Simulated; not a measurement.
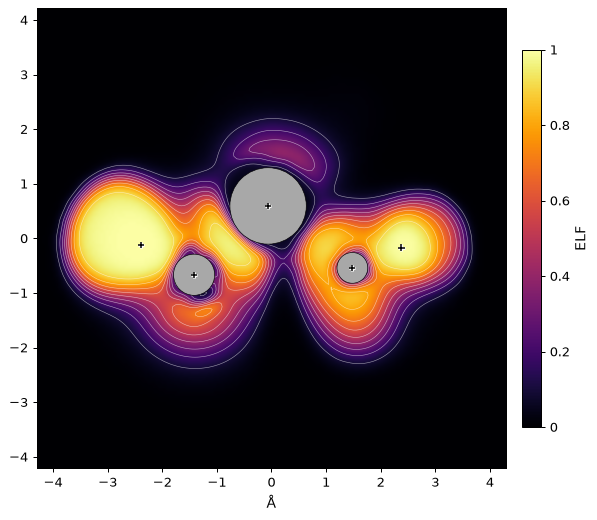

The ELF on a plane through atoms (crosses mark nuclei in the plane; grey discs cover the cores).

Computed with isolated molecule in a Gaussian basis; Kohn-Sham density functional theory, functional PBE0.

Candidates:
A. AlBeFHSb (SMILES [F][Be][Sb-][AlH+])
B. CCuFO$_{2}$ (SMILES O=C=[O+][Cu-][F])
C. C$_{2}$H$_{9}$OSi (SMILES C[SiH](C)[OH2+]) (charge +1)

Which system is this?

Answer. Candidate C: C$_{2}$H$_{9}$OSi on the plane of atoms Si4, C2 and H10, which holds C, O, Si and H. C–Si (1.85 Å): the ELF peaks at about 0.95 between the atoms; a covalent bond. Si–O (1.92 Å): the ELF peaks at about 0.90 in the valence shell of O, 0.6 Å from its nucleus, and is about 0.70 at the midpoint.

Run times: 3 timed runs behind this (inputs of 5 to 13 atoms) needed 6 to 14 s of wall time each, on 1 to 2 threads of Arm Neoverse V1 or Arm Neoverse V2. The hosts were shared with other jobs. The program was a development build.
